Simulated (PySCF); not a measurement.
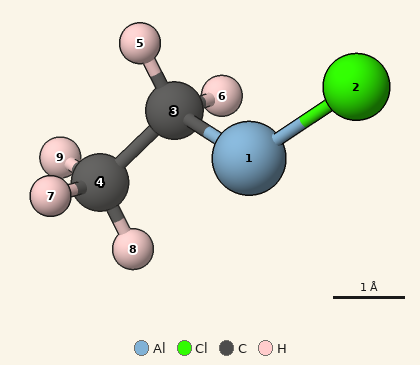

*The input geometry (ball-and-stick view, seen at a tilt; atoms are numbered from 1 in the order of the input). Sticks mark near contacts.*

Bond lengths as drawn: Al–C 2.04 Å, Al–Cl 2.05 Å, C–C 1.53 Å and C–H 1.09 to 1.10 Å.

## Run report: C$_{2}$H$_{5}$AlCl, geometry relaxation

C$_{2}$H$_{5}$AlCl, multiplicity 2, SMILES C[CH2][Al][Cl], computed with PBE0-D3(BJ)/def2-SVP geometry optimisation, gas phase (PySCF 2.14.0).

Output:
```
step   0  E = -781.24256275  max force = 0.029653
step   1  E = -781.24741057  max force = 0.003697
step   2  E = -781.24755084  max force = 0.000919
step   3  E = -781.24766106  max force = 0.002844
step   4  E = -781.24766844  max force = 0.002211
step   5  E = -781.24768595  max force = 0.000358
step   6  E = -781.24767958  max force = 0.000829
step   7  E = -781.24768106  max force = 0.000717
step   8  E = -781.24768259  max force = 0.000366
optimisation converged
```

Trajectory as extended XYZ (Å, eV, eV/Å), 9 frames, from step=0 to step=8:
```
9
Properties=species:S:1:pos:R:3:forces:R:3 step=0 energy=-21258.69295
Al   -0.1619    0.5713    0.8310   -0.9032  -0.5755  -1.5248
Cl    0.4239    1.3814    2.6176    0.2872   0.5971   1.2807
C    -2.0497    0.6877    0.0537    0.4423  -0.1840  -0.1208
C    -2.1292   -0.0163   -1.3051    0.1277   0.2974   0.6179
H    -2.7810    0.2402    0.7415    0.0116  -0.0586   0.3005
H    -2.3550    1.7376   -0.0598    0.1002   0.2610   0.1283
H    -1.8689   -1.0700   -1.2080    0.0719  -0.4139  -0.1017
H    -1.4341    0.4350   -2.0126    0.2158   0.0846  -0.3713
H    -3.1326    0.0486   -1.7265   -0.3536  -0.0083  -0.2088
9
Properties=species:S:1:pos:R:3:forces:R:3 step=1 energy=-21258.82487
Al   -0.1174    0.4404    0.7594    0.0816   0.0224   0.0638
Cl    0.3672    1.3113    2.6467   -0.0566  -0.0044  -0.0426
C    -1.9520    0.6679    0.0481   -0.1901   0.0455  -0.0185
C    -2.2003    0.0291   -1.3153    0.0739  -0.0526  -0.0201
H    -2.6348    0.2521    0.8163    0.0709   0.0093  -0.0272
H    -2.1686    1.7545    0.0273    0.0764  -0.0570   0.0255
H    -1.9988   -1.0553   -1.2962   -0.0371   0.0276  -0.0225
H    -1.5413    0.4569   -2.0892   -0.0394  -0.0064   0.0026
H    -3.2389    0.1613   -1.6626    0.0204   0.0156   0.0392
9
Properties=species:S:1:pos:R:3:forces:R:3 step=2 energy=-21258.82868
Al   -0.1086    0.4418    0.7659    0.0451   0.0085   0.0280
Cl    0.3360    1.3272    2.6543   -0.0428   0.0146  -0.0199
C    -1.9429    0.6620    0.0451   -0.0473  -0.0351  -0.0451
C    -2.1994    0.0266   -1.3186    0.0075   0.0062   0.0122
H    -2.6202    0.2472    0.8157    0.0221  -0.0120   0.0079
H    -2.1505    1.7483    0.0305    0.0400   0.0047   0.0051
H    -2.0097   -1.0589   -1.3089   -0.0110   0.0046   0.0082
H    -1.5490    0.4537   -2.0988   -0.0086   0.0059   0.0039
H    -3.2406    0.1701   -1.6507   -0.0051   0.0025  -0.0004
9
Properties=species:S:1:pos:R:3:forces:R:3 step=3 energy=-21258.83168
Al   -0.0881    0.4476    0.7850   -0.0235  -0.0182  -0.0353
Cl    0.2426    1.3990    2.6605   -0.0018   0.0403   0.0111
C    -1.9183    0.6415    0.0371    0.1462  -0.1024  -0.0418
C    -2.1975    0.0163   -1.3243   -0.0958   0.0720   0.0342
H    -2.5841    0.2304    0.8167   -0.0432  -0.0167   0.0429
H    -2.1040    1.7296    0.0318   -0.0290   0.0701  -0.0010
H    -2.0318   -1.0716   -1.3274    0.0298  -0.0298   0.0282
H    -1.5609    0.4427   -2.1146    0.0351   0.0029   0.0003
H    -3.2430    0.1826   -1.6304   -0.0179  -0.0182  -0.0386
9
Properties=species:S:1:pos:R:3:forces:R:3 step=4 energy=-21258.83188
Al   -0.0839    0.4499    0.7888   -0.0276  -0.0184  -0.0330
Cl    0.2212    1.4435    2.6462    0.0159   0.0318   0.0070
C    -1.9123    0.6336    0.0365    0.1137  -0.0631  -0.0237
C    -2.1990    0.0093   -1.3227   -0.0736   0.0528   0.0238
H    -2.5758    0.2264    0.8211   -0.0356  -0.0078   0.0255
H    -2.0934    1.7235    0.0312   -0.0337   0.0440   0.0022
H    -2.0360   -1.0793   -1.3240    0.0248  -0.0211   0.0203
H    -1.5613    0.4331   -2.1138    0.0269  -0.0044   0.0002
H    -3.2443    0.1782   -1.6289   -0.0108  -0.0139  -0.0223
9
Properties=species:S:1:pos:R:3:forces:R:3 step=5 energy=-21258.83236
Al   -0.0843    0.4516    0.7829   -0.0088  -0.0080  -0.0049
Cl    0.2327    1.4676    2.6274    0.0129   0.0184  -0.0123
C    -1.9137    0.6324    0.0381    0.0123   0.0116   0.0118
C    -2.2028    0.0045   -1.3182   -0.0158   0.0034  -0.0052
H    -2.5774    0.2285    0.8265    0.0003   0.0059  -0.0087
H    -2.0972    1.7238    0.0295   -0.0144  -0.0131   0.0088
H    -2.0342   -1.0841   -1.3119    0.0070   0.0014   0.0004
H    -1.5607    0.4259   -2.1081    0.0032  -0.0161   0.0019
H    -3.2473    0.1679   -1.6317    0.0032  -0.0036   0.0082
9
Properties=species:S:1:pos:R:3:forces:R:3 step=6 energy=-21258.83219
Al   -0.0831    0.4553    0.7768    0.0034  -0.0006   0.0124
Cl    0.2464    1.5023    2.6020    0.0111   0.0048  -0.0213
C    -1.9145    0.6308    0.0400   -0.0333   0.0426   0.0210
C    -2.2069   -0.0031   -1.3125    0.0189  -0.0185  -0.0147
H    -2.5770    0.2315    0.8325    0.0136   0.0033  -0.0183
H    -2.1002    1.7224    0.0274   -0.0034  -0.0267   0.0071
H    -2.0350   -1.0914   -1.2998   -0.0054   0.0074  -0.0047
H    -1.5634    0.4136   -2.1040   -0.0096  -0.0138   0.0008
H    -3.2513    0.1568   -1.6280    0.0048   0.0014   0.0176
9
Properties=species:S:1:pos:R:3:forces:R:3 step=7 energy=-21258.83223
Al   -0.0823    0.4581    0.7720    0.0061   0.0002   0.0146
Cl    0.2600    1.5155    2.5886    0.0063   0.0026  -0.0202
C    -1.9161    0.6318    0.0412   -0.0310   0.0369   0.0131
C    -2.2091   -0.0070   -1.3091    0.0225  -0.0169  -0.0103
H    -2.5774    0.2341    0.8352    0.0131  -0.0023  -0.0121
H    -2.1039    1.7228    0.0259    0.0001  -0.0184   0.0038
H    -2.0355   -1.0949   -1.2930   -0.0081   0.0046  -0.0021
H    -1.5666    0.4070   -2.1027   -0.0101  -0.0078   0.0001
H    -3.2539    0.1508   -1.6237    0.0013   0.0011   0.0132
9
Properties=species:S:1:pos:R:3:forces:R:3 step=8 energy=-21258.83227
Al   -0.0811    0.4603    0.7689    0.0031  -0.0021   0.0082
Cl    0.2685    1.5240    2.5798    0.0047   0.0046  -0.0131
C    -1.9168    0.6327    0.0418   -0.0102   0.0188   0.0012
C    -2.2105   -0.0098   -1.3068    0.0126  -0.0070  -0.0024
H    -2.5765    0.2357    0.8368    0.0061  -0.0069  -0.0013
H    -2.1057    1.7230    0.0247   -0.0016  -0.0033   0.0011
H    -2.0368   -1.0974   -1.2890   -0.0063  -0.0011   0.0024
H    -1.5700    0.4023   -2.1029   -0.0057  -0.0020  -0.0010
H    -3.2560    0.1473   -1.6190   -0.0027  -0.0010   0.0051
```

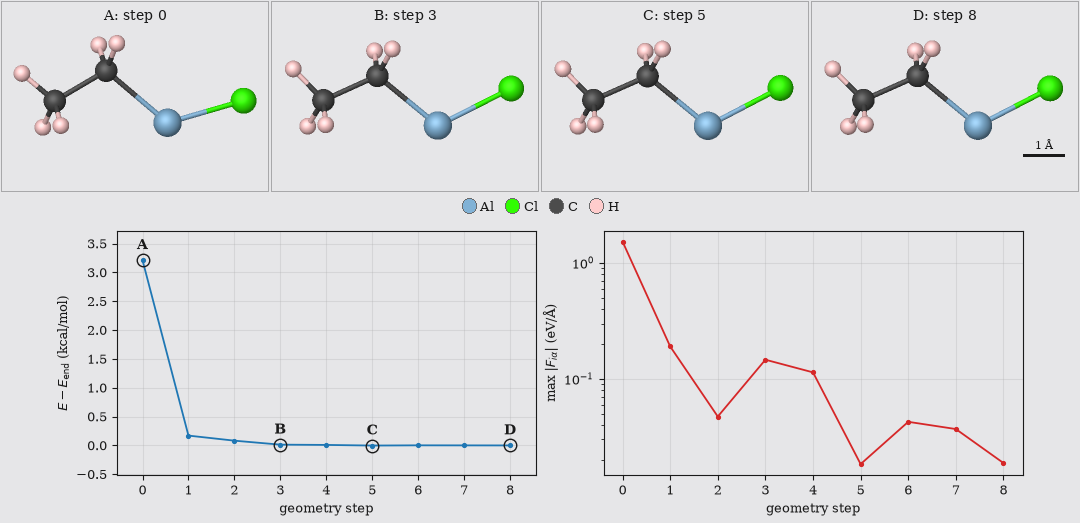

*Frames of the relaxation (ball-and-stick view, seen at a tilt) above the curves, on which the letters mark them (steps are counted from 0).*

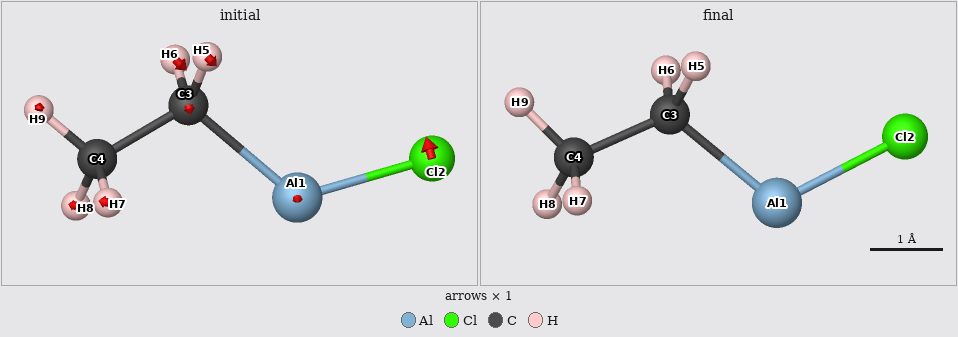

*Before (left) and after (right) the relaxation, at one scale (ball-and-stick view, seen at a tilt). The red arrows give the displacements, at true length.*

Cl2 moves most after the best rigid fit: 0.32 Å. By element the largest moves are Cl 0.32 Å, H 0.23 Å, C 0.14 Å, Al 0.09 Å. Among the contacts that change: Al1–Cl2 2.047 → 2.129 Å, Al1–C3 2.045 → 1.982 Å, C4–H7 1.090 → 1.102 Å, C3–C4 1.532 → 1.522 Å. Among the angles that change: Cl2–Al1–C3 125.0° → 114.9°, Al1–C3–C4 111.0° → 117.8°, Al1–C3–H6 110.5° → 104.4°. The energy falls by 3.21 kcal/mol in 8 geometry steps. The largest force component goes from 1.5 to 0.019 eV/Å. (Atoms are counted from 1 in the order of the input.)

This output came from the following input.

Input:
```
{"job": {"xc": "PBE0", "basis": "def2-SVP", "d3": "d3bj", "grid": 1, "kind": "geom"}, "charge": 0, "multiplicity": 2}
Al    -0.161866     0.571314     0.831017
Cl     0.423890     1.381364     2.617567
C     -2.049651     0.687717     0.053712
C     -2.129234    -0.016308    -1.305113
H     -2.781027     0.240218     0.741510
H     -2.354995     1.737612    -0.059836
H     -1.868919    -1.069959    -1.208018
H     -1.434129     0.435027    -2.012577
H     -3.132614     0.048617    -1.726463
```

The first line tells a small driver script what to run in PySCF; the rest is the geometry in Å.

Launched with:
```bash
OMP_NUM_THREADS=1 python <driver script> task.json out
```

Results in brief:

| quantity | value |
| --- | --- |
| outcome | converged |
| total energy | −781.247683 hartree |
| ⟨S²⟩ | 0.753 |
| dipole moment | 2.00 D |
| point group | C1 |
| hardware | 1 CPU thread, shared host |
| wall time | 63 s |
| peak memory | 0.63 GiB |

Hardware: one thread of Arm Neoverse N1. The machine was shared with other jobs.
